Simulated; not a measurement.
**C₂H₉InSi···HCl: density, localisation and related maps**

```
atom    x (Å)    y (Å)    z (Å)
  In   0.0116   0.7297  -0.4707
  Cl   0.0848  -0.1817   2.4198
   C   1.9276  -0.1289  -1.0957
   H   1.8187  -1.2030  -1.3417
   H   2.2893   0.4077  -1.9965
   H   2.6842  -0.0121  -0.2957
   C  -1.9281  -0.1171  -1.0320
   H  -1.9054  -1.2214  -0.9502
   H  -2.7388   0.2827  -0.3937
   H  -2.1461   0.1507  -2.0862
  Si   0.0671   3.0876   0.7122
   H   0.3227   2.8277   2.2047
   H   1.1773   4.0350   0.3245
   H  -1.2162   3.8835   0.7089
   H   0.1978   1.1310   2.5222
```

Core potentials replace the inner electrons of In.

Method: RKS PBE/def2-SVP.

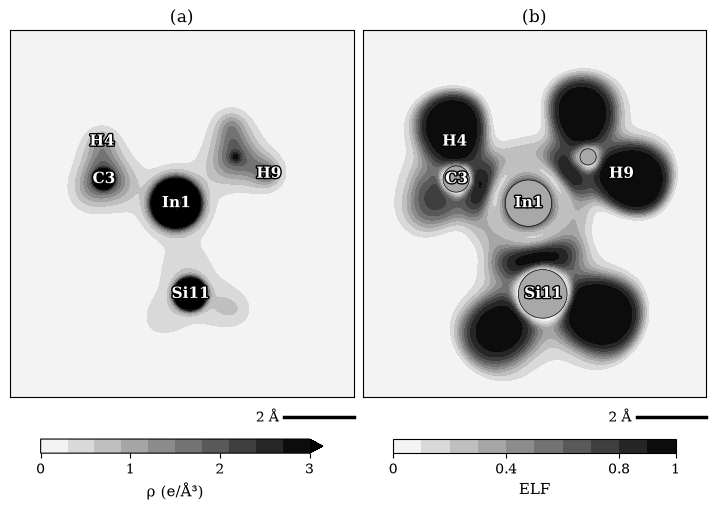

Figure 1. (a) electron density; (b) ELF on the plane of atoms C3, In1 and Si11. Grey discs cover the atomic cores in the ELF map.

Q: What do the fields say about this system?

A: Atoms in the plane: In, C, H and Si. C–In (2.19 Å): ρ is about 0.6 e/Å³ halfway; the ELF peaks at about 0.90 in the valence shell of C, 0.7 Å from its nucleus, and drops to about 0.15 between the two atoms. In–Si (2.64 Å): ρ is about 0.42 e/Å³ halfway; the ELF peaks at about 0.95 between the atoms, as expected for a covalent bond. C–H (1.11 Å): ρ is about 1.9 e/Å³ halfway; the ELF climbs to about 1 towards the hydrogen, as it does in any bond to H (an ordinary covalent bond to hydrogen).

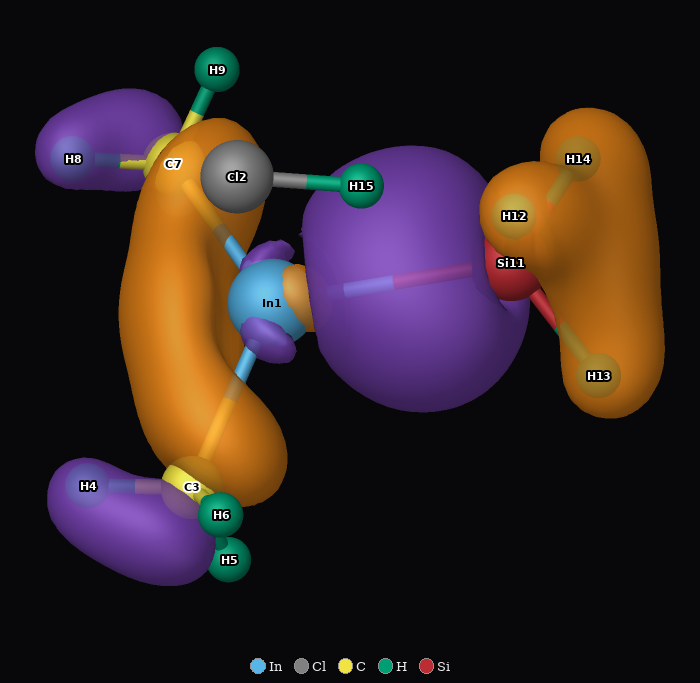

Figure 2. One frontier orbital at ±0.1 Å⁻³ᐟ² (orange and purple are the two phases), seen at a tilt.

Q: Which orbital is it: HOMO or LUMO?

A: The HOMO, at −5.81 eV. Its weight (Hirshfeld) is mainly on Si11 (about 40 %), In1 (about 25 %), C3 (about 10 %) and C7 (about 10 %).

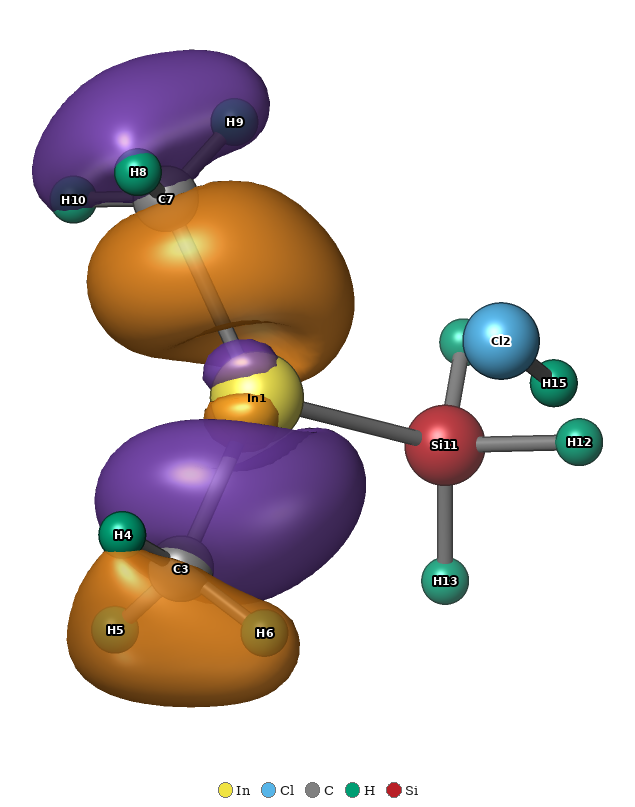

Figure 3. The HOMO−1 at ±0.1 Å⁻³ᐟ² (orange and purple are the two phases), seen at a tilt.

Q: What is the character of this orbital?

A: By Hirshfeld shares it lies mainly on C7 (about 30 %), C3 (about 25 %) and In1 (about 25 %). Its energy is −6.00 eV.

Run time: a run of the PBE/def2-SVP relaxation behind this (15 atoms in its input) took 42 s of wall time on 4 threads of Arm Neoverse V1, with a peak memory of 0.21 GiB. The command was `dft run input.yaml --threads 4 --pin off --max-ram 5120MiB --backend cpu --events-out ev --progress --plain --runs-dir out`. The host was shared with other jobs. The program was a development build.
